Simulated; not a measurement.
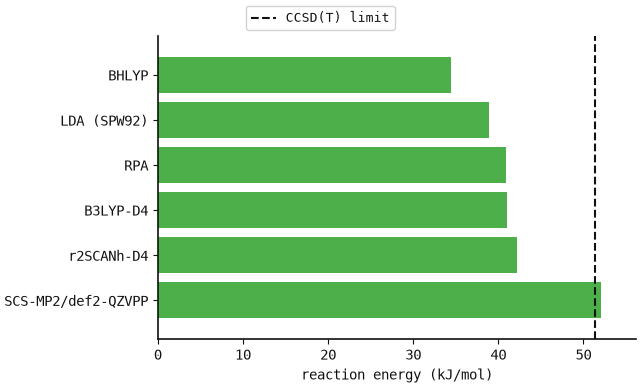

Electronic reaction energy of C₂H₆FIn (C[CH2][InH][F]) + CHF₃O (OC(F)(F)F) → C₃H₅F₃O (CCOC(F)(F)F) + InH₂F ([F][InH2]) (SMILES in brackets) at several levels (functionals in def2-TZVPP unless a basis is named), isolated molecules at PBE0-D4 triple-zeta geometries, minima by their frequencies, no zero-point or thermal terms. The line is frozen-core CCSD(T) at the basis limit (MP2 extrapolated from triple and quadruple zeta, plus CCSD(T) less MP2 in a smaller set). RPA holds a correlation term that converges slowly with the basis, so part of the distance to the limit is basis error. No dispersion term is added to BHLYP. The distance of SCS-MP2/def2-QZVPP to the limit includes basis error. Core potentials past Kr. The limit lies 4.9 kJ/mol from CCSD(T)/def2-TZVPP, so the line itself is uncertain by a part of that.

Question: What do zero-point energy and temperature add?

Answer: Zero-point change −5.3 kJ/mol; at 298.15 K and 1 bar the CCSD(T) limit plus thermal terms gives an enthalpy of reaction of 44.9 and a free energy of 53.0 kJ/mol (harmonic PBE0-D4 modes, ideal gas).

Question: What range do the values span, the line included?

Answer: From 34.4 kJ/mol (BHLYP) to 52.0 kJ/mol (SCS-MP2/def2-QZVPP).

Note: outer-core shells are correlated without core-valence functions, which makes the correlated values less sure; spin-orbit coupling is left out, and with In it can shift these values; one conformer of each flexible molecule.
